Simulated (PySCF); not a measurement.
Geometry relaxation of CH7N2OSi (part 1 of 2)

System: CH7N2OSi, multiplicity 2.
Method: PBE0-D3(BJ)/def2-SVP geometry optimisation, gas phase (PySCF 2.14.0).

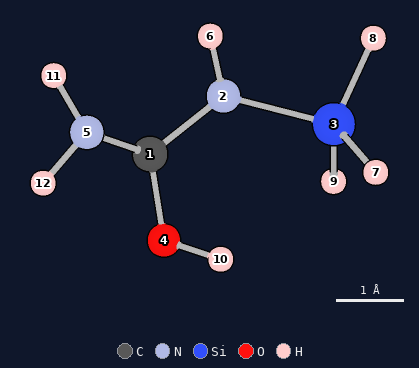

*The input geometry (ball-and-stick view, seen at a tilt; atoms are numbered from 1 in the order of the input).*

Bond lengths as drawn: C–N 1.42 to 1.43 Å, C–O 1.34 Å, H–N 1.02 Å, H–O 1.00 Å, H–Si 1.44 to 1.49 Å and N–Si 1.75 Å.

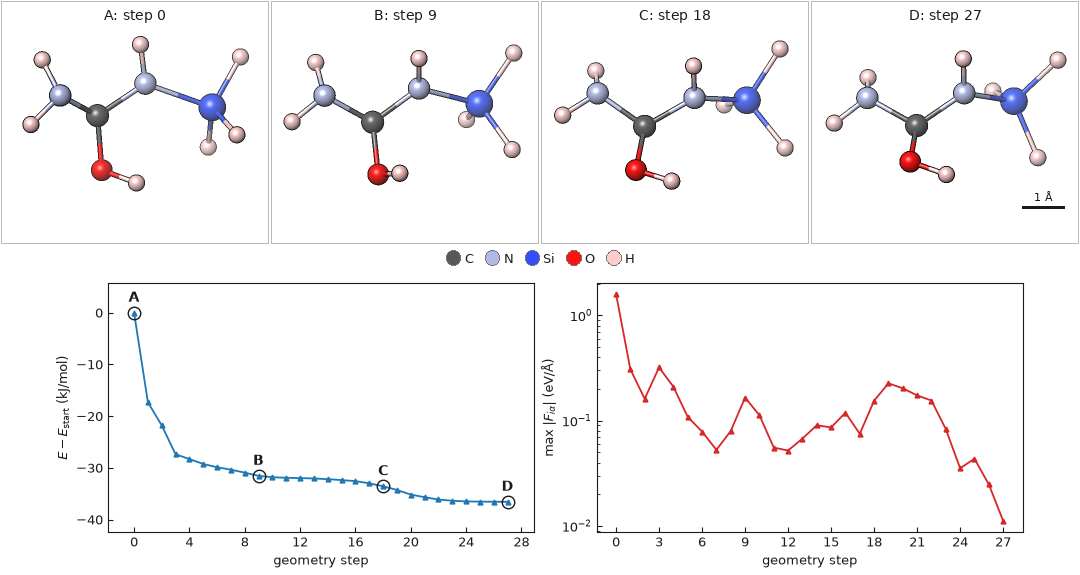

*Frames of the relaxation (ball-and-stick view, seen at a tilt) above the curves, on which the letters mark them (steps are counted from 0).*

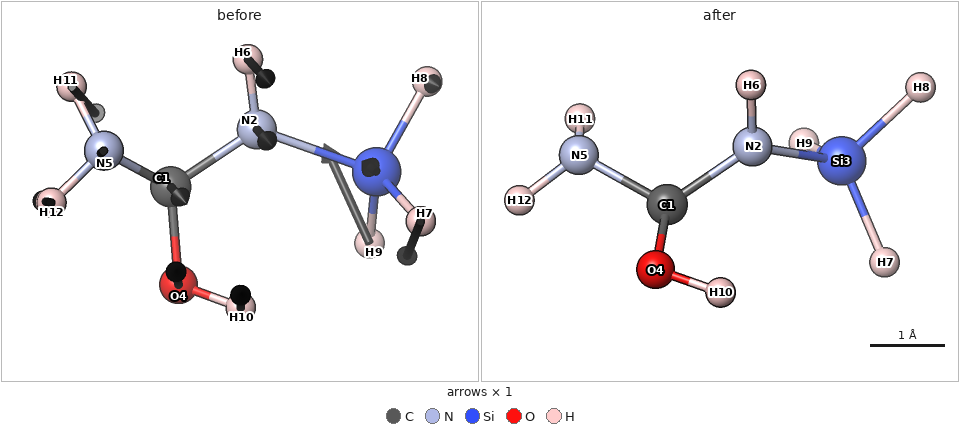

*Before (left) and after (right) the relaxation, at one scale (ball-and-stick view, seen at a tilt). The black arrows give the displacements, at true length.*

Over 27 geometry steps the energy falls by 36.6 kJ/mol. The largest force component goes from 1.6 to 0.011 eV/Å. The atom that moves furthest after the best rigid fit is H9 (1.61 Å). By element the largest moves are H 1.61 Å, O 1.59 Å, N 0.76 Å, C 0.58 Å, Si 0.40 Å. Among the contacts that change: Si3–H8 1.443 → 1.495 Å, C1–O4 1.335 → 1.371 Å, O4–H10 0.996 → 0.963 Å, Si3–H7 1.463 → 1.495 Å. Among the angles that change: N2–Si3–H9 105.5° → 113.4°, C1–N2–Si3 127.3° → 120.8°, H8–Si3–H9 114.7° → 108.8°. (Atoms are counted from 1 in the order of the input.)

The input and output of the run follow.

Input file
```
{"job": {"xc": "PBE0", "basis": "def2-SVP", "d3": "d3bj", "grid": 2, "kind": "geom", "shake": 0.01}, "charge": 0, "multiplicity": 2}
C      0.983960     0.044356     0.158080
N     -0.295268     0.650477     0.104398
Si    -1.838076    -0.104101     0.418850
O      1.065367    -1.238614     0.518828
N      1.883772     0.445634    -0.875161
H     -0.287847     1.513727    -0.432104
H     -2.246689    -1.096287    -0.575335
H     -2.717647     1.039811     0.425756
H     -1.688481    -0.779170     1.733098
H      0.309424    -1.763798     0.138120
H      2.169294     1.415878    -0.768885
H      2.700682    -0.155498    -0.828644
```

The first line tells a small driver script what to run in PySCF; the rest is the geometry in Å.

Launched with:
```bash
OMP_NUM_THREADS=1 python <driver script> task.json out
```

Log
```
step   0  E = -515.85741503  max force = 0.031134
step   1  E = -515.86401005  max force = 0.005978
step   2  E = -515.86571210  max force = 0.003137
step   3  E = -515.86783834  max force = 0.006223
step   4  E = -515.86818897  max force = 0.004086
step   5  E = -515.86854958  max force = 0.002111
step   6  E = -515.86879140  max force = 0.001531
step   7  E = -515.86897150  max force = 0.001027
step   8  E = -515.86918727  max force = 0.001551
step   9  E = -515.86942688  max force = 0.003214
step  10  E = -515.86952513  max force = 0.002192
step  11  E = -515.86956738  max force = 0.001079
step  12  E = -515.86958893  max force = 0.001011
step  13  E = -515.86961835  max force = 0.001312
step  14  E = -515.86966894  max force = 0.001757
step  15  E = -515.86974005  max force = 0.001675
step  16  E = -515.86981130  max force = 0.002313
step  17  E = -515.86997705  max force = 0.001457
step  18  E = -515.87019230  max force = 0.003008
step  19  E = -515.87046432  max force = 0.004396
step  20  E = -515.87080315  max force = 0.003947
step  21  E = -515.87099760  max force = 0.003375
step  22  E = -515.87116667  max force = 0.003019
step  23  E = -515.87125821  max force = 0.001615
step  24  E = -515.87130811  max force = 0.000686
step  25  E = -515.87132442  max force = 0.000845
step  26  E = -515.87133066  max force = 0.000483
step  27  E = -515.87133834  max force = 0.000217
optimisation converged
```

Trajectory as extended XYZ (Å, eV, eV/Å), 28 frames, from step=0 to step=27
```
12
Properties=species:S:1:pos:R:3:forces:R:3 step=0 energy=-14037.19525
C     0.9840    0.0444    0.1581    0.0596   1.6010  -0.1327
N    -0.2953    0.6505    0.1044    0.7154  -0.4074  -0.1094
Si   -1.8381   -0.1041    0.4189    1.2276   0.1043   0.4420
O     1.0654   -1.2386    0.5188   -0.9789  -1.0777  -0.2252
N     1.8838    0.4456   -0.8752   -0.4412  -0.3723   0.1361
H    -0.2878    1.5137   -0.4321   -0.0670  -0.1417  -0.0061
H    -2.2467   -1.0963   -0.5753   -0.4052  -0.5092  -0.4345
H    -2.7176    1.0398    0.4258   -0.8551   0.5636   0.0259
H    -1.6885   -0.7792    1.7331   -0.2521  -0.1417   0.1337
H     0.3094   -1.7638    0.1381    0.7387   0.3178   0.1672
H     2.1693    1.4159   -0.7689    0.1100  -0.0391   0.0315
H     2.7007   -0.1555   -0.8286    0.1482   0.1025  -0.0284
12
Properties=species:S:1:pos:R:3:forces:R:3 step=1 energy=-14037.37471
C     0.9996    0.0635    0.1790    0.0199  -0.1577   0.0064
N    -0.2730    0.6492    0.0900    0.0377   0.1153  -0.1342
Si   -1.8149   -0.0764    0.4651    0.0828  -0.1074   0.1372
O     1.0006   -1.2717    0.4451    0.0622   0.0545   0.2969
N     1.9237    0.4400   -0.8278   -0.0621   0.0847  -0.0087
H    -0.2894    1.4960   -0.4698   -0.0117  -0.0250  -0.0153
H    -2.2900   -1.1279   -0.5002    0.0354  -0.0021  -0.0045
H    -2.8020    1.0353    0.4314   -0.0417   0.0693  -0.0129
H    -1.7657   -0.7225    1.8084   -0.0242   0.0370   0.0129
H     0.3663   -1.7426   -0.1163   -0.0790  -0.0748  -0.3074
H     2.2466    1.3984   -0.7097   -0.0014  -0.0039  -0.0081
H     2.7361   -0.1698   -0.7779   -0.0178   0.0102   0.0376
12
Properties=species:S:1:pos:R:3:forces:R:3 step=2 energy=-14037.42103
C     0.9757    0.0464    0.1719    0.0839  -0.0065  -0.0147
N    -0.2838    0.6541    0.0594    0.0140   0.0163  -0.0904
Si   -1.8094   -0.0699    0.4966    0.0155  -0.0425   0.1270
O     0.9489   -1.2981    0.3864   -0.1613  -0.0801   0.0834
N     1.9336    0.4480   -0.7911   -0.0390   0.0582   0.0303
H    -0.3004    1.4786   -0.5322    0.0062  -0.0243  -0.0190
H    -2.2691   -1.1859   -0.4007    0.0361   0.0140   0.0046
H    -2.8126    1.0289    0.3976   -0.0092   0.0089  -0.0116
H    -1.7468   -0.6241    1.8795   -0.0260   0.0405   0.0092
H     0.4037   -1.7354   -0.2930    0.0685  -0.0081  -0.1206
H     2.2600    1.3990   -0.6316   -0.0103   0.0106  -0.0129
H     2.7381   -0.1701   -0.7256    0.0217   0.0131   0.0145
12
Properties=species:S:1:pos:R:3:forces:R:3 step=3 energy=-14037.47888
C     0.9202   -0.0166    0.1378   -0.0921   0.0578  -0.0529
N    -0.3136    0.6260   -0.0244    0.0842   0.0421   0.0544
Si   -1.8099   -0.0421    0.5746   -0.0820   0.0111  -0.0941
O     0.8358   -1.3784    0.1971    0.0561  -0.1389  -0.3200
N     1.9590    0.4682   -0.6909   -0.0196  -0.0891   0.1425
H    -0.3242    1.3942   -0.6865   -0.0210   0.0414  -0.0377
H    -2.2490   -1.2875   -0.1376   -0.0100   0.0342   0.0288
H    -2.8349    1.0180    0.3205    0.0262  -0.0372   0.0242
H    -1.7246   -0.3548    2.0287    0.0303   0.0179   0.0259
H     0.5595   -1.7080   -0.6856    0.0364   0.0203   0.2607
H     2.2595    1.4030   -0.4215   -0.0543   0.0149  -0.0187
H     2.7603   -0.1503   -0.5948    0.0458   0.0255  -0.0129
12
Properties=species:S:1:pos:R:3:forces:R:3 step=4 energy=-14037.48842
C     0.9127   -0.0438    0.1185   -0.0587  -0.0184   0.0764
N    -0.3196    0.6015   -0.0474    0.0832  -0.0240   0.0052
Si   -1.8217   -0.0287    0.5782   -0.0257   0.0382  -0.0290
O     0.8565   -1.4096    0.1611    0.0162   0.0363  -0.2101
N     1.9636    0.4723   -0.6700    0.0114  -0.0515   0.0811
H    -0.3272    1.3656   -0.7161   -0.0159  -0.0064  -0.0389
H    -2.2942   -1.2807   -0.0954   -0.0025   0.0088   0.0092
H    -2.8309    1.0434    0.3170    0.0168  -0.0236   0.0114
H    -1.7165   -0.3036    2.0399    0.0180  -0.0019   0.0077
H     0.6112   -1.7423   -0.7261   -0.0157   0.0031   0.1204
H     2.2212    1.4162   -0.3887   -0.0376   0.0156  -0.0266
H     2.7831   -0.1187   -0.5536    0.0103   0.0238  -0.0069
12
Properties=species:S:1:pos:R:3:forces:R:3 step=5 energy=-14037.49824
C     0.8968   -0.0877    0.0974   -0.0274  -0.0869   0.0036
N    -0.3248    0.5660   -0.0911   -0.0321  -0.0041   0.0167
Si   -1.8231   -0.0103    0.5906    0.0055   0.0759   0.0622
O     0.8626   -1.4551    0.0738    0.0429   0.0669   0.0390
N     1.9685    0.4763   -0.6185    0.1086   0.0374   0.0385
H    -0.3301    1.3094   -0.7852    0.0015  -0.0594  -0.0342
H    -2.3321   -1.2851   -0.0024   -0.0037  -0.0207  -0.0174
H    -2.8218    1.0635    0.3070   -0.0092  -0.0017  -0.0050
H    -1.6732   -0.2068    2.0630   -0.0050  -0.0266  -0.0182
H     0.6481   -1.7603   -0.8266   -0.0599   0.0093  -0.0528
H     2.1556    1.4328   -0.3258   -0.0115   0.0072  -0.0263
H     2.8115   -0.0711   -0.4648   -0.0096   0.0027  -0.0060
12
Properties=species:S:1:pos:R:3:forces:R:3 step=6 energy=-14037.50482
C     0.8918   -0.1319    0.0735   -0.0167  -0.0739   0.0438
N    -0.3296    0.5173   -0.1262   -0.0248   0.0470  -0.0239
Si   -1.8286    0.0101    0.6068    0.0650   0.0489   0.0752
O     0.8902   -1.4962   -0.0097    0.0575   0.0357   0.0787
N     1.9789    0.4858   -0.5689    0.0346   0.0681   0.0167
H    -0.3365    1.2294   -0.8535   -0.0105  -0.0455  -0.0511
H    -2.3768   -1.2793    0.0854   -0.0065  -0.0245  -0.0196
H    -2.8114    1.0908    0.2966   -0.0059   0.0056  -0.0122
H    -1.6445   -0.1229    2.0827   -0.0181  -0.0305  -0.0170
H     0.6692   -1.7668   -0.9184   -0.0575   0.0032  -0.0783
H     2.0945    1.4524   -0.2737    0.0012  -0.0098   0.0011
H     2.8409   -0.0173   -0.3773   -0.0183  -0.0244  -0.0134
12
Properties=species:S:1:pos:R:3:forces:R:3 step=7 energy=-14037.50972
C     0.8830   -0.1621    0.0517   -0.0017   0.0323   0.0074
N    -0.3341    0.4900   -0.1639   -0.0178   0.0141   0.0175
Si   -1.8188    0.0264    0.6233    0.0293   0.0140   0.0246
O     0.9044   -1.5211   -0.0858    0.0528  -0.0017   0.0528
N     1.9846    0.4956   -0.5200    0.0001   0.0436   0.0084
H    -0.3502    1.1628   -0.9293    0.0039  -0.0470  -0.0394
H    -2.3864   -1.2786    0.1619   -0.0080  -0.0110  -0.0094
H    -2.8029    1.0998    0.2939   -0.0143   0.0130  -0.0052
H    -1.6011   -0.0585    2.0976   -0.0062  -0.0150  -0.0101
H     0.6536   -1.7572   -0.9964   -0.0410  -0.0013  -0.0463
H     2.0533    1.4616   -0.2107    0.0148  -0.0124   0.0250
H     2.8524    0.0128   -0.3050   -0.0119  -0.0286  -0.0252
12
Properties=species:S:1:pos:R:3:forces:R:3 step=8 energy=-14037.51559
C     0.8869   -0.1788    0.0389   -0.0198   0.0795   0.0024
N    -0.3346    0.4622   -0.1852   -0.0006   0.0300   0.0099
Si   -1.8127    0.0391    0.6351   -0.0024  -0.0515  -0.0238
O     0.9387   -1.5309   -0.1431    0.0297  -0.0797  -0.0260
N     1.9888    0.5161   -0.4841   -0.0396   0.0276  -0.0045
H    -0.3628    1.0847   -0.9931    0.0043  -0.0191  -0.0256
H    -2.3974   -1.2757    0.2169   -0.0026   0.0154   0.0003
H    -2.7961    1.1082    0.2860    0.0005   0.0072   0.0059
H    -1.5774   -0.0157    2.1069    0.0089   0.0097   0.0050
H     0.6097   -1.7458   -1.0347   -0.0054   0.0060   0.0404
H     2.0335    1.4717   -0.1422    0.0313  -0.0030   0.0394
H     2.8613    0.0363   -0.2841   -0.0043  -0.0221  -0.0234
12
Properties=species:S:1:pos:R:3:forces:R:3 step=9 energy=-14037.52211
C     0.8926   -0.1740    0.0279   -0.0253   0.1652   0.0170
N    -0.3341    0.4545   -0.2059    0.0312  -0.0172   0.0061
Si   -1.8001    0.0424    0.6391   -0.0658  -0.0788  -0.0489
O     0.9694   -1.5209   -0.1836    0.0090  -0.1144  -0.0981
N     1.9941    0.5485   -0.4581   -0.0719  -0.0352  -0.0271
H    -0.3794    1.0156   -1.0584    0.0123   0.0159  -0.0011
H    -2.3907   -1.2798    0.2438    0.0057   0.0344   0.0046
H    -2.7938    1.1024    0.2894    0.0055   0.0012   0.0173
H    -1.5438   -0.0043    2.1066    0.0260   0.0324   0.0111
H     0.5078   -1.7356   -1.0139    0.0394   0.0095   0.0867
H     2.0521    1.4781   -0.0531    0.0273  -0.0081   0.0354
H     2.8639    0.0445   -0.3165    0.0066  -0.0048  -0.0030
12
Properties=species:S:1:pos:R:3:forces:R:3 step=10 energy=-14037.52478
C     0.8982   -0.1614    0.0301   -0.0413   0.1127   0.0080
N    -0.3333    0.4560   -0.2072    0.0104  -0.0371  -0.0209
Si   -1.8004    0.0375    0.6335   -0.0420  -0.0411  -0.0155
O     0.9888   -1.5083   -0.1863   -0.0007  -0.1071  -0.0568
N     1.9942    0.5658   -0.4592   -0.0330  -0.0105  -0.0221
H    -0.3813    0.9983   -1.0722    0.0120   0.0268   0.0102
H    -2.3921   -1.2822    0.2327    0.0072   0.0218   0.0004
H    -2.7967    1.0981    0.2937    0.0063  -0.0022   0.0120
H    -1.5353   -0.0157    2.0994    0.0149   0.0236   0.0074
H     0.4582   -1.7354   -0.9687    0.0319   0.0096   0.0525
H     2.0789    1.4764   -0.0171    0.0234   0.0020   0.0195
H     2.8588    0.0427   -0.3614    0.0109   0.0016   0.0053
12
Properties=species:S:1:pos:R:3:forces:R:3 step=11 energy=-14037.52593
C     0.8975   -0.1573    0.0277   -0.0209   0.0464   0.0147
N    -0.3363    0.4527   -0.2142   -0.0058  -0.0555  -0.0433
Si   -1.8025    0.0356    0.6300   -0.0007   0.0054   0.0125
O     0.9995   -1.5059   -0.1891    0.0069  -0.0230  -0.0104
N     1.9922    0.5743   -0.4577   -0.0021  -0.0020  -0.0071
H    -0.3830    0.9927   -1.0808    0.0086   0.0245   0.0167
H    -2.3978   -1.2821    0.2324    0.0022   0.0015  -0.0011
H    -2.7988    1.0981    0.2976    0.0010  -0.0019   0.0027
H    -1.5246   -0.0121    2.0942   -0.0006   0.0060   0.0008
H     0.4477   -1.7408   -0.9523    0.0006  -0.0002   0.0077
H     2.0901    1.4733    0.0058    0.0047  -0.0007   0.0053
H     2.8538    0.0430   -0.3765    0.0061  -0.0006   0.0015
```

The PBE0-D3(BJ)/def2-SVP geometry optimisation behind this (12 atoms in its input) needed 5.2 min (wall time) on one thread of Arm Neoverse V1, with a peak memory of 0.57 GiB. The host was shared with other jobs, which can slow a run.
